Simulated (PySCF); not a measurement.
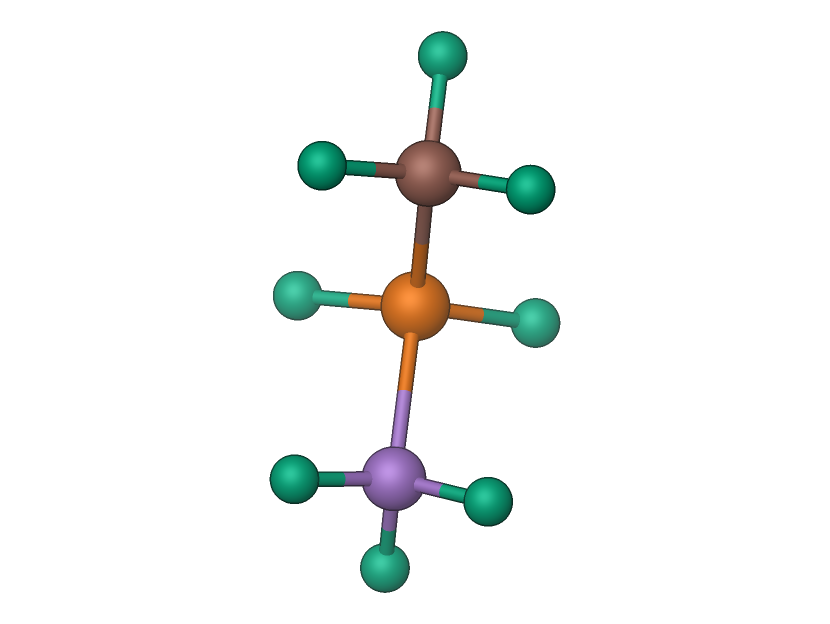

Rendered structure (ball-and-stick style). Every bond is drawn as one stick, whatever its order. Colours: boron orange, nitrogen purple, hydrogen teal, carbon brown.

Computed geometry: PBE0-D4/def2-TZVP optimisation. No frequency run is at hand to confirm it as a minimum.

What does the picture show?

It has 11 atoms: 1 carbon, 8 hydrogen, 1 boron and 1 nitrogen (CH₈BN). The point group is Cs. Coordination: 1 B tetrahedral; 1 N tetrahedral; 1 C tetrahedral.

Run time: the PBE0-D4/def2-TZVP run behind this (11 atoms in its input) took 3.7 min of wall time on 4 threads of Intel Xeon Platinum 8581C. The host was shared with other jobs.
